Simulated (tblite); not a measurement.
**Polarizability calculation of CH3NOSi**

CH3NOSi, computed with GFN2-xTB, R-SCC (tblite 0.8.0).

The geometry comes from this level: GFN2-xTB.

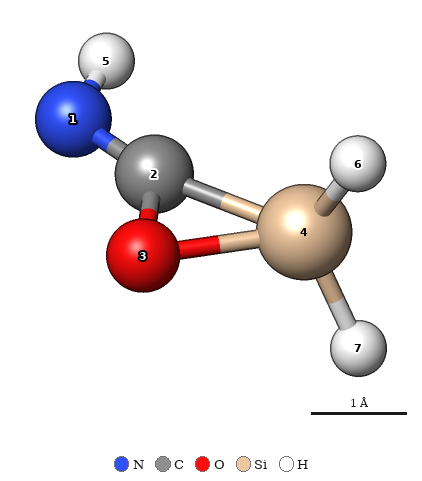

The input geometry (ball-and-stick view, seen at a tilt; atoms are numbered from 1 in the order of the input). Bond lengths as drawn: C–N 1.24 Å, C–O 1.34 Å, C–Si 1.84 Å, H–N 1.01 Å, H–Si 1.45 Å and O–Si 1.74 Å.

## Input (run.py)
```python
# GFN2-xTB finite-field polarizability
import json
import numpy as np
from tblite.interface import Calculator
from tblite.library import ffi
from tblite.interface import symbols_to_numbers

symbols = list(map(str, np.loadtxt("geom.xyz", skiprows=2, usecols=0, dtype=str, ndmin=1)))
numbers = np.array(symbols_to_numbers(symbols))
positions = np.loadtxt("geom.xyz", skiprows=2, usecols=(1, 2, 3), ndmin=2) / 0.52917721

def dipole(field):
    tb = Calculator("GFN2-xTB", numbers, positions, charge=0, uhf=0)
    tb.set("verbosity", 0)
    tb.set("accuracy", 0.01)
    tb.add("electric-field", ffi.new("double[3]", list(field)))
    return tb.singlepoint()

F = 0.001  # field step, atomic units
result = dipole([0.0, 0.0, 0.0])
alpha = np.array([(dipole(F * v).get('dipole') - dipole(-F * v).get('dipole')) / (2 * F) for v in np.eye(3)])
print(f"E = {result.get('energy'):.8f} Eh")
print("polarizability tensor (bohr^3)")
for row in alpha:
    print("".join(f"{v:12.4f}" for v in row))
w = np.linalg.eigvalsh((alpha + alpha.T) / 2)
print("principal values", np.round(w, 3), " isotropic %.3f" % w.mean())
out = {k: np.asarray(result.get(k)).tolist() for k in ("energy", "gradient", "charges", "dipole", "orbital-energies", "orbital-occupations")}
out.update(symbols=symbols, positions=(positions * 0.529177210903).tolist(), alpha=alpha.tolist())
json.dump(out, open("results.json", "w"))
```

## File geom.xyz
```
7

N     -1.071660    -1.536590    -0.411730
C     -0.296960    -0.636400    -0.054610
O      0.752680    -0.644530     0.776900
Si     0.570830     0.973930     0.175620
H     -1.802250    -1.273960    -1.063640
H      0.155910     1.833480     1.260660
H      1.691470     1.284070    -0.683190
```

Launched with:
```bash
python run.py
```

## What the program printed
```
E = -12.34518663 Eh
polarizability tensor (bohr^3)
     44.3442     15.2833      4.9956
     15.2833     58.1859      4.8168
      4.9956      4.8170     35.1298
principal values [32.546 35.736 69.378]  isotropic 45.887
```

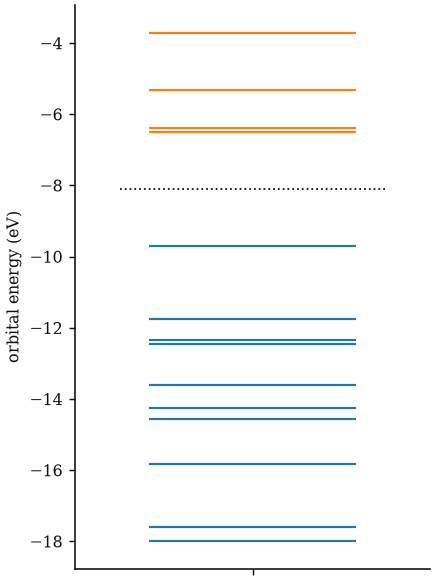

Orbital energies near the frontier; the dotted line parts filled from empty levels, and levels within 0.02 eV of each other stand side by side. Highest filled −9.70 eV, lowest empty −6.50 eV, 3.20 eV apart.

## Summary

```tsv
quantity	value
outcome	converged
total energy	−12.345187 hartree
basis functions	24
largest force	0.038 eV/Å
HOMO	−9.70 eV
LUMO	−6.50 eV
dipole moment	4.18 D
hardware	1 thread of Intel Xeon @ 2.70GHz, 189 GiB of memory available, shared host
peak memory	0.067 GiB
```

Timing: the tblite run behind this (7 atoms in its input) took 0.33 s on one thread of Intel Xeon at 2.7 GHz. The machine was shared with other jobs, which can slow a run.
